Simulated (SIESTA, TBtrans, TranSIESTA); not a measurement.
# Sb chain with two Si atoms in line (relaxed at zero bias, lead layers held): electron transport, part 2 of 4

Aim: how much does the transmission of Sb chain with two Si atoms in line (relaxed at zero bias, lead layers held) hang on the level of theory, and what does each level cost? The current runs along the third cell vector; the first and last atoms are layers of the leads.

SIESTA 5.4.2, TranSIESTA 5.4.2 and TBtrans 5.4.2; PBE, numerical atomic orbitals (DZP), PseudoDojo norm-conserving files converted to PSML; other levels are named step by step (the session's first sound run).

So far. Step 2 (Relaxation with the leads held): The path lists 3 of the run's 4 geometries; the energy of the last one is missing from the table. From the first geometry to the last the energy changes by -0.143 eV. Step 3 (Bulk run of the lead): SIESTA lists orbital radii in bohr. The longest on the lead's atoms, 6.82 bohr, is 3.61 Å, so two such orbitals overlap up to 7.21 Å; the nearest atoms of layers two apart are 11.00 Å apart.

## (4) The junction at zero bias, case PBE, DZP

This step: PBE, numerical atomic orbitals (DZP), PseudoDojo norm-conserving files converted to PSML; open system by non-equilibrium Green functions (TranSIESTA 5.4.2).

System of this step: Sb chain with two Si atoms in line as built, then relaxed. The cell holds 12 atoms: 10 Sb and 2 Si. Its edges and angles: a = 9.000 Å, b = 9.000 Å, c = 31.873 Å, α = 90.0°, β = 90.0°, γ = 90.0°. Regions: left electrode layer, 3 atoms (3 Sb); scattering region, 6 atoms (4 Sb and 2 Si); right electrode layer, 3 atoms (3 Sb). Vacuum lies along a and b. The structure's axis is c.

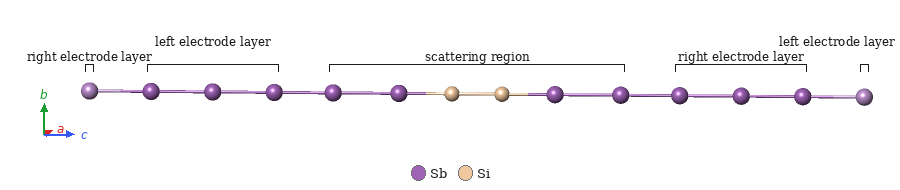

The cell of this step (antimony purple, silicon light orange). Some periodic images of atoms are drawn too.

Now the junction itself. A periodic cycle gives a start, then the density is found from Green functions with open boundaries, summed on a complex contour that starts below the deepest valence shell.

Input file DEV.fdf:

```
SystemLabel DEV
NumberOfAtoms 12
NumberOfSpecies 2
%block ChemicalSpeciesLabel
  1 51 Sb
  2 14 Si
%endblock ChemicalSpeciesLabel
LatticeConstant 1.0 Ang
%block LatticeVectors
  9.000000 0.000000 0.000000
  0.000000 9.000000 0.000000
  0.000000 0.000000 31.873000
%endblock LatticeVectors
AtomicCoordinatesFormat Ang
%block AtomicCoordinatesAndAtomicSpecies
  4.500000 4.500000 1.375000 1
  4.500000 4.500000 4.125000 1
  4.500000 4.500000 6.875000 1
  4.500000 4.500000 9.509235 1
  4.500000 4.500000 12.447885 1
  4.500000 4.500000 14.819259 2
  4.500000 4.500000 17.053743 2
  4.500000 4.500000 19.425117 1
  4.500000 4.500000 22.363766 1
  4.500000 4.500000 24.998000 1
  4.500000 4.500000 27.748000 1
  4.500000 4.500000 30.498000 1
%endblock AtomicCoordinatesAndAtomicSpecies
XC.Functional GGA
XC.Authors PBE
PAO.BasisSize DZP
PAO.EnergyShift 0.01 Ry
PAO.SplitNorm 0.15
Mesh.Cutoff 250 Ry
ElectronicTemperature 300 K
Spin non-polarized
MaxSCFIterations 200
SCF.MustConverge true
SCF.DM.Tolerance 0.002
SCF.H.Tolerance 0.03 eV
TS.SCF.DM.Tolerance 0.0001
TS.SCF.H.Tolerance 2.205e-04 Ry
SCF.Mixer.Method Pulay
SCF.Mixer.Weight 0.1
SCF.Mixer.History 10
WriteMullikenPop 1
%block kgrid.MonkhorstPack
  1 0 0 0.0
  0 1 0 0.0
  0 0 5 0.0
%endblock kgrid.MonkhorstPack
%block TS.Elecs
  Left
  Right
%endblock TS.Elecs
%block TS.Elec.Left
  HS ELEC.TSHS
  DM-init bulk
  chemical-potential Left
  semi-inf-direction -A3
  electrode-position 1
  bulk true
  Eta 0.0001 eV
  Out-of-core true
  tbt.Out-of-core false
%endblock TS.Elec.Left
%block TS.Elec.Right
  HS ELEC.TSHS
  DM-init bulk
  chemical-potential Right
  semi-inf-direction +A3
  electrode-position end -1
  bulk true
  Eta 0.0001 eV
  Out-of-core true
  tbt.Out-of-core false
%endblock TS.Elec.Right
%block TS.ChemPots
  Left
  Right
%endblock TS.ChemPots
%block TS.ChemPot.Left
  mu V/2
  contour.eq
    begin
      C-Left
      T-Left
    end
%endblock TS.ChemPot.Left
%block TS.Contour.C-Left
  part circle
  from -50.0 eV + V/2 to -10 kT + V/2
  points 25
  method g-legendre
%endblock TS.Contour.C-Left
%block TS.Contour.T-Left
  part tail
  from prev to inf
  points 10
  method g-fermi
%endblock TS.Contour.T-Left
%block TS.ChemPot.Right
  mu -V/2
  contour.eq
    begin
      C-Right
      T-Right
    end
%endblock TS.ChemPot.Right
%block TS.Contour.C-Right
  part circle
  from -50.0 eV - V/2 to -10 kT - V/2
  points 25
  method g-legendre
%endblock TS.Contour.C-Right
%block TS.Contour.T-Right
  part tail
  from prev to inf
  points 10
  method g-fermi
%endblock TS.Contour.T-Right
TS.Elecs.Neglect.Principal true
TS.Contours.Eq.Pole 2.5 eV
%block TS.Contours.nEq
  neq
%endblock TS.Contours.nEq
%block TS.Contour.nEq.neq
  part line
  from -|V|/2 - 5 kT to |V|/2 + 5 kT
  delta 0.02 eV
  method mid-rule
%endblock TS.Contour.nEq.neq
SaveElectrostaticPotential true
DM.UseSaveDM true
SolutionMethod transiesta
TS.Voltage 0 eV
TS.SCF.dQ.Converge false
TS.Contours.nEq.Eta 0.005 eV
```

Started as:

```bash
$ OMP_NUM_THREADS=1 mpirun -n 2 siesta DEV.fdf > dzp.scf0.out
```

What it wrote:

```text
[set-up: chosen lines alone; mixer, timer, moment and ruler lines and repeats of a warning are left out throughout]
                           *  WELCOME TO SIESTA  *
reinit: Reading from file DEV.fdf
reinit: System Label: DEV
Semicore shell(s) with 10 electrons included in the valence for Sb
# WARNING: This information might be incomplete!
siesta: System type = chain
initatomlists: Number of atoms, orbitals, and projectors:     12   206   216
redata: Spin configuration                          = none
redata: Mesh Cutoff                                 =   250.0000 Ry
redata: Max. number of SCF Iter                     =      200
Total number of electrons:   158.000000
siesta: k-grid: Number of k-points = 3
ts: Voltage                                         =    0.0000 Volts
ts: Electronic temperature                          =  300.000000 K
ts: Solution method                                 =    BTD
ts:           >> Electrodes <<
ts: >> Left
ts:   Semi-infinite direction for electrode         = negative wrt. E3
ts:   Chemical shift                                =    0.000000 eV
ts:   Electronic temperature                        =  300.000000 K
ts:   Bulk H, S in electrode region                 =    T
ts: >> Right
ts:   Semi-infinite direction for electrode         = positive wrt. E3
ts:   Chemical shift                                =    0.000000 eV
ts:   Electronic temperature                        =  300.000000 K
ts:   Bulk H, S in electrode region                 =    T
ts:            >> Residual contour <<
ts:    Number of poles                              =   16
ts:          >> Equilibrium contour <<
 Left principal cell is perfect!
 Right principal cell is perfect!
Attempting to read DM, EDM from TSDE file... Failed...
Attempting to read DM from file... Failed...
transiesta: Initialization run using siesta
InitMesh: MESH = 90 x 90 x 320 = 2592000
InitMesh: Mesh cutoff (required, used) =   250.000   276.377 Ry
[...]
iscf     Eharris(eV)        E_KS(eV)     FreeEng(eV)     dDmax    Ef(eV) dHmax(eV)
   scf:    1   -24945.141028   -24944.352328   -24944.382580  0.911302 -3.818839 11.927699
   scf:    2   -24929.024369   -24944.838749   -24944.872400  0.153058 -3.607328 13.591341
   scf:    3   -24950.893660   -24949.505347   -24949.537592  0.079826 -3.818206  4.259960
   scf:    4   -24949.905931   -24949.721527   -24949.752547  0.033148 -3.940708  3.027877
   scf:    5   -24950.172695   -24949.984714   -24950.014536  0.083481 -4.316422  0.636217
   scf:    6   -24950.003877   -24949.999806   -24950.029495  0.016976 -4.383133  0.126929
   scf:    7   -24950.000917   -24950.000760   -24950.030488  0.002913 -4.372943  0.095964
   scf:    8   -24950.000419   -24950.001008   -24950.030814  0.001576 -4.373117  0.082025
   scf:    9   -24950.000187   -24950.001145   -24950.030992  0.002635 -4.351039  0.044817
   scf:   10   -24950.001252   -24950.001203   -24950.031044  0.000185 -4.349670  0.036148
   scf:   11   -24950.001639   -24950.001454   -24950.031273  0.000524 -4.349704  0.021397
SCF Convergence by DM+H criterion
max |DM_out - DM_in|         :     0.0005236757
max |H_out - H_in|      (eV) :     0.0213966851
SCF cycle converged after 11 iterations
[...]
*  WELCOME TO TRANSIESTA  *
[...]
transiesta: Initializing bulk DM in electrodes.
[...]
transiesta: Charge distribution, target =    158.00000
Total charge                  [Q]  :    158.22698
Device                        [D]  :     66.80265
Left                          [E1] :    43.99620
Left                 / device [C1] :     1.21407
Right                         [E2] :    43.99620
Right                / device [C2] :     1.21406
Other                         [O]  :      1.00380
Excess charge                [dQ]  :  2.26981E-01
ts-q:         D        E1        C1        E2        C2         dQ
ts-q:    67.329    43.996     1.266    43.996     1.266  0.857E+00
[...]
iscf     Eharris(eV)        E_KS(eV)     FreeEng(eV)     dDmax    Ef(eV) dHmax(eV)
ts-scf:    1   -30482.985210   -30477.919339   -30477.919339  0.352701 -4.349704  3.872525
ts-q:    66.502    43.996     1.165    43.996     1.165 -0.171E+00
ts-scf:    2   -30461.371582   -30470.622587   -30470.622587  0.251653 -4.349704  2.127416
ts-q:    67.032    43.996     1.171    43.996     1.172  0.371E+00
ts-scf:    3   -30475.781491   -30473.464832   -30473.464832  0.065259 -4.349704  1.121794
ts-q:    66.862    43.996     1.146    43.996     1.146  0.151E+00
ts-scf:    4   -30470.202604   -30471.846901   -30471.846901  0.036016 -4.349704  0.357428
ts-q:    66.863    43.996     1.122    43.996     1.122  0.102E+00
ts-scf:    5   -30470.200071   -30471.027046   -30471.027046  0.031555 -4.349704  0.125912
ts-q:    66.868    43.996     1.120    43.996     1.120  0.105E+00
ts-scf:    6   -30470.995209   -30471.011753   -30471.011753  0.004245 -4.349704  0.065999
ts-q:    66.866    43.996     1.119    43.996     1.119  0.996E-01
ts-scf:    7   -30470.905679   -30470.958678   -30470.958678  0.002043 -4.349704  0.029536
ts-q:    66.836    43.996     1.103    43.996     1.103  0.382E-01
ts-scf:    8   -30469.616989   -30470.291136   -30470.291136  0.018735 -4.349704  0.273008
ts-q:    66.851    43.996     1.110    43.996     1.110  0.666E-01
ts-scf:    9   -30470.881087   -30470.586901   -30470.586901  0.007996 -4.349704  0.136881
ts-q:    66.867    43.996     1.117    43.996     1.117  0.969E-01
ts-scf:   10   -30471.216734   -30470.903055   -30470.903055  0.008959 -4.349704  0.017390
ts-q:    66.866    43.996     1.117    43.996     1.117  0.958E-01
ts-scf:   11   -30470.880806   -30470.891914   -30470.891914  0.000273 -4.349704  0.011958
ts-q:    66.865    43.996     1.116    43.996     1.116  0.928E-01
ts-scf:   12   -30470.835850   -30470.863846   -30470.863846  0.000706 -4.349704  0.001733
ts-q:    66.865    43.996     1.116    43.996     1.116  0.933E-01
ts-scf:   13   -30470.874628   -30470.869245   -30470.869245  0.000147 -4.349704  0.000848
ts-q:    66.865    43.996     1.116    43.996     1.116  0.932E-01
ts-scf:   14   -30470.866802   -30470.868022   -30470.868022  0.000040 -4.349704  0.000221
SCF Convergence by DM+H criterion
max |DM_out - DM_in|         :     0.0000400174
max |H_out - H_in|      (eV) :     0.0002206027
     Q(TS) - Q(dev)          :     0.0931841693
SCF cycle converged after 14 iterations
[...]
siesta: E_KS(eV) =           -24951.4947
[...]
Max    0.696313    constrained
[...]
Max    0.571389    constrained
[...]
transiesta: Charge distribution, target =    158.00000
Total charge                  [Q]  :    158.09318
Device                        [D]  :     66.86486
Left                          [E1] :    43.99620
Left                 / device [C1] :     1.11606
Right                         [E2] :    43.99620
Right                / device [C2] :     1.11606
Other                         [O]  :      1.00380
Excess charge                [dQ]  :  9.31842E-02
[...]
siesta: Final energy (eV):
siesta:  Band Struct. =   -3770.937112
siesta:       Kinetic =   14564.129406
siesta:       Hartree =   16649.533672
siesta:         Edftu =       0.000000
siesta:       Eso     =       0.000000
siesta:    Ext. field =       0.000000
siesta:         Exch. =   -5901.270869
siesta:         Corr. =    -356.935234
siesta:     Bulk bias =       0.000000
siesta:   Exch.-corr. =   -6258.206103
siesta:  Ion-electron =  -47789.642911
siesta:       Ion-ion =   -2117.308777
siesta:       Ekinion =       0.000000
siesta: D3 dispersion =       0.000000
siesta:         Total =  -24951.494713
ts:         E-dN  =       0.000000
ts:     Band Stru =   -1561.703594
ts:       Kinetic =    5877.641148
ts:      Ion-elec =  -44622.527962
ts:         Total =  -30470.868022
siesta:         Fermi =      -4.349704
siesta: Atomic forces (eV/Ang):
siesta:      1    0.000000    0.000000   -0.035158
siesta:      2   -0.000000   -0.000000   -0.278682
siesta:      3   -0.000000   -0.000000    0.696313
siesta:      4   -0.000000    0.000000   -0.571385
siesta:      5    0.000000    0.000000   -0.068264
siesta:      6    0.000000    0.000000   -0.140190
siesta:      7   -0.000000    0.000000    0.140183
siesta:      8   -0.000000   -0.000000    0.068262
siesta:      9   -0.000000    0.000000    0.571389
siesta:     10    0.000000   -0.000000   -0.696303
siesta:     11    0.000000   -0.000000    0.278678
siesta:     12   -0.000000    0.000000    0.035155
siesta: ----------------------------------------
siesta:    Tot    0.000000   -0.000000   -0.000002
[...]
WARNING: BASIS_ENTHALPY and BASIS_HARRIS_ENTHALPY files are deprecated. They will be removed in future releases.
[...]
Mulliken Atomic Populations:
Atom #   charge [q] valence [e]  Species
     1     0.000032   14.999968  Sb
     2     0.001762   14.998238  Sb
     3    -0.057925   15.057925  Sb
     4     0.018840   14.981160  Sb
     5     0.144577   14.855423  Sb
     6    -0.153878    4.153878  Si
     7    -0.153878    4.153878  Si
     8     0.144576   14.855424  Sb
     9     0.018840   14.981160  Sb
    10    -0.057924   15.057924  Sb
    11     0.001762   14.998238  Sb
    12     0.000032   14.999968  Sb
--------------------
 Total    -0.093184
[...]
dhscf: Vacuum level (max, mean) =    0.146053    0.077874 eV
[...]
Job completed
Job completed
```

Wall time 31 s (2 MPI ranks of Arm Neoverse V2, shared host); peak memory 0.72 GiB.

This step gave:

- orbitals: 206
- excess charge of the open region: 0.0932 e

The open region is not held to a fixed charge; it ends 0.093 electron over neutrality, which can shift levels.

## (5) T(E) at 0 V, case PBE, DZP

This step: PBE, numerical atomic orbitals (DZP), PseudoDojo norm-conserving files converted to PSML; open system by non-equilibrium Green functions (TBtrans 5.4.2).

T(E) comes from the Green function of the saved Hamiltonian with both leads attached, energy by energy.

Input file TBT.fdf:

```
TS.Voltage 0 eV
%block TBT.k
  1 0 0 0.0
  0 1 0 0.0
  0 0 1 0.0
%endblock TBT.k
%block TBT.Contour.line
  from -2.0125 eV to 2.0125 eV
  delta 0.025 eV
  method mid-rule
%endblock TBT.Contour.line
TBT.T.Bulk true
TBT.DOS.Gf true
TBT.T.Eig 3
TBT.Elecs.Eta 0.0001 eV
TBT.DOS.A true
TBT.Current.Orb true
%include DEV.fdf
```

Started as:

```bash
$ OMP_NUM_THREADS=1 mpirun -n 2 tbtrans TBT.fdf > dzp.tbt0.out
```

What it wrote:

```text
[set-up: chosen lines alone; mixer, timer, moment and ruler lines and repeats of a warning are left out throughout]
                           *  WELCOME TO TBtrans  *
reinit: Reading from file TBT.fdf
reinit: System Label: DEV
tbt: Number of transport k-points = 1
tbt: Electronic temperature (reference)             =  300.0000 K
tbt: No applied bias
tbt:           >> Electrodes <<
tbt: >> Left
tbt:   Chemical shift                               =    0.000000 eV
tbt:   Electronic temperature                       =  300.000000 K
tbt:   Electrode self-energy imaginary Eta          =  0.1000E-03 eV
tbt: >> Right
tbt:   Chemical shift                               =    0.000000 eV
tbt:   Electronic temperature                       =  300.000000 K
tbt:   Electrode self-energy imaginary Eta          =  0.1000E-03 eV
ts:              >> TBtrans contour <<
 Left principal cell is perfect!
 Right principal cell is perfect!
Region (6): [A]-device
  [ 4 -- 9 ]
  [ 1 -- 3 ]
  [ 4 -- 5 ]
  [ 10 -- 12 ]
  [ 8 -- 9 ]
Region (3): [TRI] device region
tbt: [memory] sum of electrode and sparse: 833.938 kB
tbt: Estimated file size of DEV.TBT.nc: 4.323 MB
[...]
Currents (ensure entire Fermi function window):
Left -> Right, V [V] / I [A]:  0.00000     V /  0.00000     A
Left -> Right, V [V] / P [W]:  0.00000     V /  0.00000     W
```

It took 2.3 s on 2 MPI ranks; peak memory 0.18 GiB.

Numbers from this step:

```
transmission at the Fermi level : 1.450
open channels of the lead       : 2.999
conductance                     : 1.456 G₀
thermopower                     : -2.518 μV/K
```

One spin. The transmission by energy, zero at the Fermi level:

| energy (eV) | transmission |
| --- | --- |
| -2.0000 | 0.712 |
| -1.7500 | 0.689 |
| -1.5000 | 1.23 |
| -1.3500 | 2.64 |
| -1.2500 | 2.42 |
| -1.0000 | 2.30 |
| -0.8000 | 2.60 |
| -0.7500 | 2.56 |
| -0.5000 | 1.89 |
| -0.2500 | 1.48 |
| 0.0000 | 1.45 |
| 0.2500 | 1.73 |
| 0.5000 | 2.32 |
| 0.7000 | 2.61 |
| 0.7500 | 2.59 |
| 1.0000 | 2.17 |
| 1.2500 | 1.83 |
| 1.5000 | 1.72 |
| 1.7500 | 1.65 |
| 2.0000 | 0.976 |

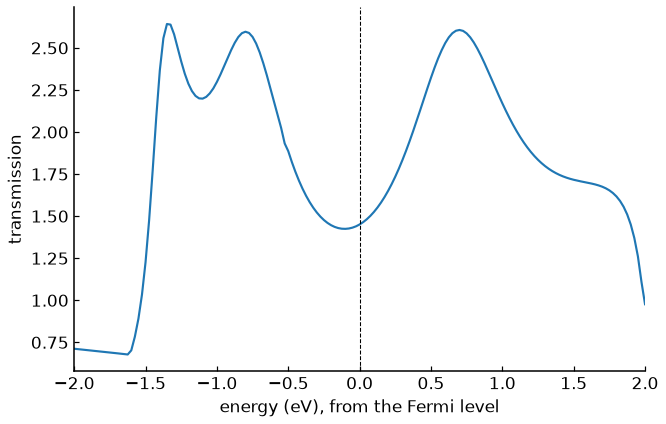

Transmission against energy.

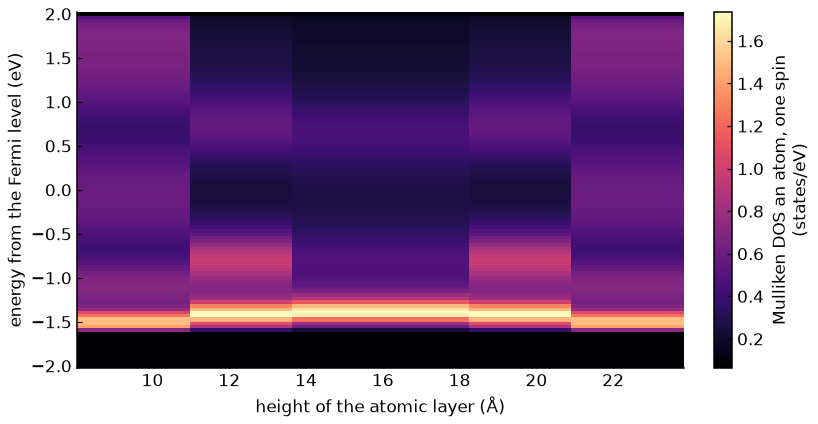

Mulliken DOS an atom, one spin over height of the atomic layer and energy from the Fermi level.

One spin. The open channels of the lead by energy, zero at the Fermi level:

| energy (eV) | open channels of the lead |
| --- | --- |
| -2.0000 | 1.000 |
| -1.7500 | 1.000 |
| -1.5000 | 3.00 |
| -1.2500 | 3.00 |
| -1.0000 | 3.00 |
| -0.7500 | 3.00 |
| -0.5000 | 3.00 |
| -0.2500 | 3.00 |
| 0.0000 | 3.00 |
| 0.2500 | 3.00 |
| 0.5000 | 3.00 |
| 0.7500 | 3.00 |
| 1.0000 | 3.00 |
| 1.2500 | 3.00 |
| 1.5000 | 3.00 |
| 1.7500 | 3.00 |
| 2.0000 | 1.000 |

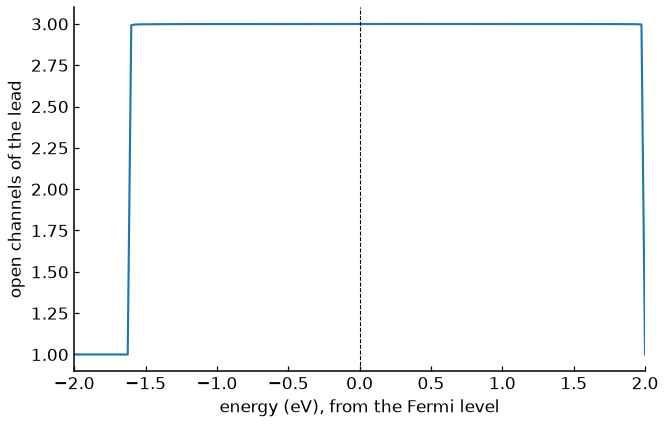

Open channels of the lead against energy.

One spin; device region. Table of density of states, device by energy, zero at the Fermi level; read off at these points:

| energy (eV) | density of states, device (states/eV) |
| --- | --- |
| -2.00 | 0.408 |
| -1.80 | 0.402 |
| -1.60 | 2.66 |
| -1.42 | 9.26 |
| -1.40 | 9.13 |
| -1.20 | 4.42 |
| -1.00 | 3.88 |
| -0.80 | 3.87 |
| -0.60 | 3.13 |
| -0.40 | 2.53 |
| -0.20 | 2.29 |
| 0.00 | 2.24 |
| 0.20 | 2.31 |
| 0.40 | 2.52 |
| 0.60 | 2.77 |
| 0.80 | 2.78 |
| 1.00 | 2.59 |
| 1.20 | 2.43 |
| 1.40 | 2.34 |
| 1.60 | 2.30 |
| 1.80 | 2.22 |
| 2.00 | 0.457 |

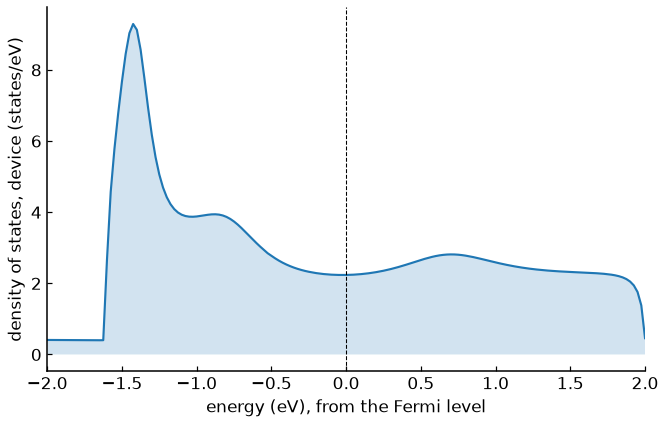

Density of states, device, plotted against energy.

The eigenchannel transmission by energy, zero at the Fermi level:

| energy (eV) | channel 1 | channel 2 | channel 3 |
| --- | --- | --- | --- |
| -2.000 | 0.712 | 2.1e-13 | 2.1e-13 |
| -1.500 | 0.666 | 0.280 | 0.280 |
| -1.000 | 0.841 | 0.841 | 0.615 |
| -0.500 | 0.656 | 0.656 | 0.574 |
| 0.000 | 0.555 | 0.447 | 0.447 |
| 0.500 | 0.871 | 0.871 | 0.581 |
| 1.000 | 0.752 | 0.752 | 0.668 |
| 1.500 | 0.822 | 0.447 | 0.447 |
| 2.000 | 0.976 | 6.1e-7 | 6.1e-7 |

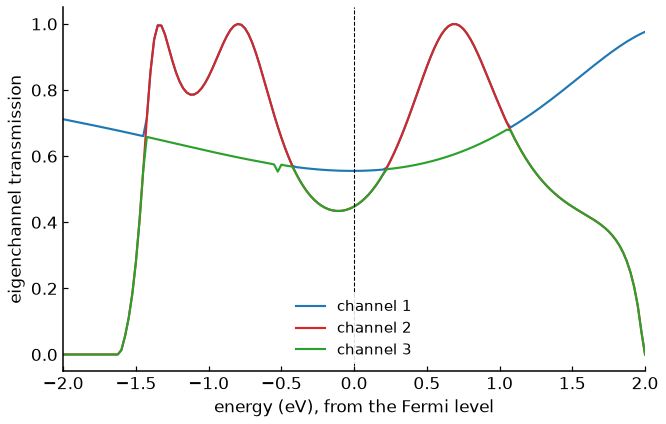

Eigenchannel transmission, plotted against energy.

The conductance is 1.46 G0. The largest eigenchannels at the Fermi level pass 0.56, 0.45 and 0.45. By hand: With G0 = 2e²/h = 77.48 µS, G = 1.46 × 77.48 µS = 113 µS, a resistance of 8.87 kΩ. Mott's formula S = −(π²k²T/3e) d ln T/dE has the factor 7.33 µV/K × eV at 300 K; T(−0.05 eV) = 1.431 and T(+0.05 eV) = 1.481 give a slope of 0.342 per eV and S ≈ -2.50 µV/K, against -2.52 from the full integral. The shot noise follows from the channels: F = ΣT(1 − T)/ΣT = 0.741 / 1.45 = 0.51.

## (6) Self-consistent junction, 0 V, case basis TZP, energy shift 0.002 Ry

This step: PBE, numerical atomic orbitals (TZP), PseudoDojo norm-conserving files converted to PSML; open system by non-equilibrium Green functions (TranSIESTA 5.4.2).

Changed here: basis TZP, energy shift 0.002 Ry. A smaller basis is cheaper as a rule and a larger one more complete; the conductance shows what that is worth. The electrode was run again at this level first.

DEV.fdf: that of step 4 with these lines changed.

```diff
@@ -30,4 +30,4 @@
 XC.Authors PBE
-PAO.BasisSize DZP
-PAO.EnergyShift 0.01 Ry
+PAO.BasisSize TZP
+PAO.EnergyShift 0.002 Ry
 PAO.SplitNorm 0.15
```

Started as:

```bash
$ OMP_NUM_THREADS=1 mpirun -n 2 siesta DEV.fdf > long.scf0.out
```

What it wrote:

```text
[...]
initatomlists: Number of atoms, orbitals, and projectors:     12   254   216
siesta: k-grid: Number of k-points = 3
ts: Voltage                                         =    0.0000 Volts
Attempting to read DM, EDM from TSDE file... Failed...
Attempting to read DM from file... Failed...
InitMesh: MESH = 90 x 90 x 320 = 2592000
[...]
iscf     Eharris(eV)        E_KS(eV)     FreeEng(eV)     dDmax    Ef(eV) dHmax(eV)
[...]
ts-scf:   16   -30464.093850   -30464.187352   -30464.187352  0.002548 -4.821766  0.003562
[...]
ts-q:    66.857    43.987     1.089    43.987     1.089  0.220E-01
ts-scf:   19   -30464.179558   -30464.179191   -30464.179191  0.000010 -4.821766  0.000096
[...]
SCF Convergence by DM+H criterion
max |DM_out - DM_in|         :     0.0000095430
max |H_out - H_in|      (eV) :     0.0000961995
     Q(TS) - Q(dev)          :     0.0219559405
SCF cycle converged after 19 iterations
Total charge                  [Q]  :    158.02196
Excess charge                [dQ]  :  2.19559E-02
siesta:         Total =  -24961.519253
siesta:         Fermi =      -4.821766
dhscf: Vacuum level (max, mean) =    0.104857    0.037406 eV
Job completed
```

Wall time 53 s (2 MPI ranks); peak memory 0.87 GiB.

The open region is not held to a fixed charge; it ends 0.022 electron over neutrality, which is small.

(Part 2 of 4 ends here.)

[Logs are printed without paths, hosts, clocks, repeated set-up lines and the standing remarks that a program may print on its own settings, such as how far it seeks lower states.]

[Hosts, paths, dates, database ids (printed as entryN), source tags and the programs' standing remarks are cut or masked in the printed files.]

[The hand estimate by Mott's formula is printed only where it lies within 25 % of the full integral.]
